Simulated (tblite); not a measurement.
**Frequency calculation, with input and output: C6H8AlF3**

C6H8AlF3, computed with GFN2-xTB harmonic vibrations, gas phase (tblite 0.8.0).

It belongs to a series of runs on one base structure; here: H on C replaced by CF=CF2.

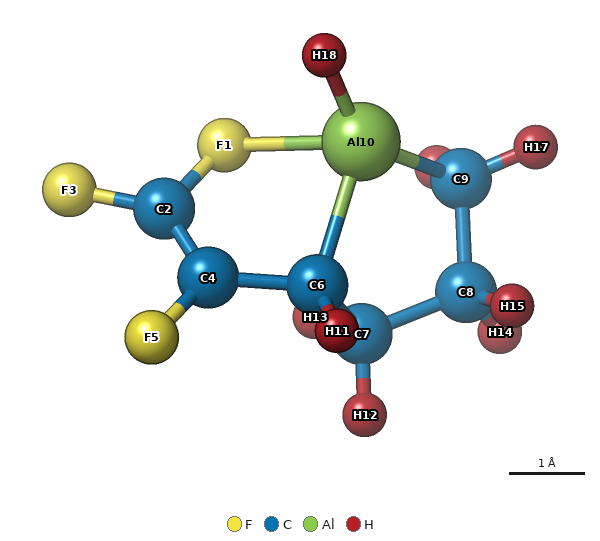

**Figure 1.** The input geometry (ball-and-stick view, seen at a tilt; atoms are numbered from 1 in the order of the input). Sticks mark near contacts. Bond lengths as drawn: Al–C 1.99 to 2.06 Å, Al–F 2.13 Å, Al–H 1.53 Å, C–C 1.33 to 1.55 Å, C–F 1.32 to 1.38 Å and C–H 1.09 to 1.10 Å.

## Input
```
{"job": {"kind": "ir", "xc": "GFN2-xTB", "basis": "xTB"}, "charge": 0, "multiplicity": 1}
F      1.352191     0.292353     1.636063
C      2.306307     0.351605     0.641487
F      3.519458     0.244789     1.157752
C      1.880206     0.447278    -0.615046
F      2.785911     0.574570    -1.601588
C      0.442700     0.483661    -0.919626
C     -0.230552    -0.912630    -0.802411
C     -1.698407    -0.744985    -0.383070
C     -1.789135    -0.088602     1.015784
Al    -0.351560     1.277443     0.810995
H      0.326876     0.843625    -1.943753
H     -0.166628    -1.458592    -1.746370
H      0.278220    -1.508250    -0.038846
H     -2.193050    -1.719087    -0.395907
H     -2.196540    -0.107662    -1.118350
H     -1.593710    -0.856842     1.776453
H     -2.814794     0.246261     1.195697
H      0.133747     2.641382     1.319079
```

The first line tells a small driver script what to run in tblite; the rest is the geometry in Å.

Run as:
```bash
OMP_NUM_THREADS=1 python <driver script> task.json out
```

## Log
```
mode    cm-1     km/mol
  1      62.6      1.31
  2      91.5      1.08
  3     115.3      1.39
  4     162.6     18.20
  5     202.8      2.81
  6     212.1      4.96
  7     254.0      3.88
  8     272.6      5.22
  9     317.0      6.63
 10     353.7     23.13
 11     408.9      3.60
 12     436.4     30.33
 13     489.9    111.57
 14     503.8     51.89
 15     505.3     50.60
 16     545.7     49.38
 17     580.7     39.31
 18     586.0     46.93
 19     663.2    206.50
 20     757.7     21.97
 21     847.0      8.29
 22     883.9     21.61
 23     938.3     13.69
 24     976.2     49.14
 25    1011.9     39.83
 26    1029.4    128.95
 27    1076.7     11.14
 28    1097.7    112.02
 29    1122.7      4.54
 30    1163.7     65.42
 31    1182.9    303.82
 32    1217.9     14.53
 33    1241.0      1.03
 34    1298.4     55.89
 35    1317.8     15.92
 36    1325.2      2.26
 37    1452.3      3.73
 38    1479.6      1.70
 39    1486.2      0.20
 40    1752.8     21.38
 41    1852.2    441.79
 42    2885.0     16.80
 43    2939.4     17.54
 44    2941.8     28.52
 45    2950.0     34.93
 46    2958.9     48.26
 47    2965.5     65.78
 48    2973.0     36.77
```

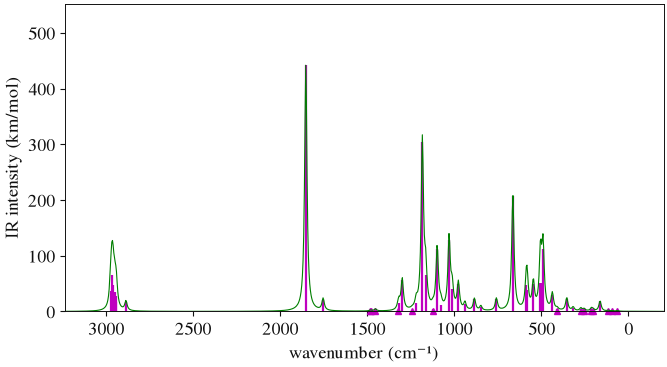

**Figure 2.** Harmonic infrared spectrum, unscaled: sticks (degenerate modes added up, dark ones marked on the axis) with a Lorentzian envelope of 16 cm⁻¹ full width, scaled to the tallest stick. 48 modes from 63 to 2973 cm⁻¹, none imaginary. The strongest line is at 1852 cm⁻¹ (442 km/mol).

## Key numbers

- outcome: converged
- total energy: −874.6424 eV
- zero-point energy: 77.0380 kcal/mol
- hardware: 1 CPU thread, shared host
- wall time: 1.4 s
- peak memory: 0.18 GiB

Hardware: one thread of Arm Neoverse N1. The machine was shared with other jobs.
